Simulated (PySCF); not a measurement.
```xyz
12
charge -1, multiplicity 1
C     1.9087   -0.0130   -0.4330
C     0.4098   -0.1838   -0.5939
C    -0.4462    0.5171    0.1532
C    -1.9928    0.1145   -0.2930
O    -0.3162    1.3673    1.0396
H     2.4975   -0.1525   -1.4224
H     2.1594    0.9388   -0.0163
H     2.3665   -0.7913    0.1292
H     0.0964   -1.1697   -0.8707
H    -2.2096    0.4348   -1.2999
H    -2.5522    0.7148    0.3120
H    -2.0918   -0.8803   -0.0153
```

Geometry: a frame of a GFN2-xTB molecular-dynamics simulation, not a minimum.

Describe the molecule in this file.

Formula C4H7O(-). As SMILES it reads `C/C=C(/C)[O-]`. It has no ring. Among its groups: alkene. Coordination, clear cases only: 2 C tetrahedral; 1 C trigonal planar.

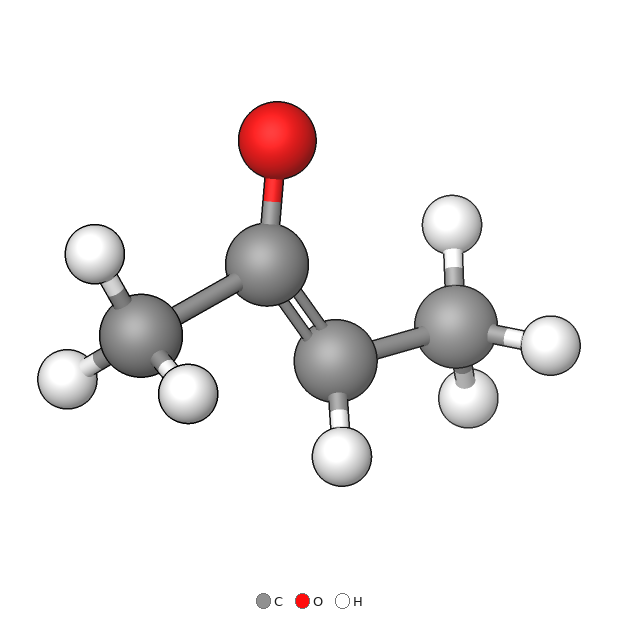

Timing: the PBE0/pcSseg-1 NMR shielding run behind this (12 atoms in its input) took 12 s (wall time) on one thread (processor not recorded).
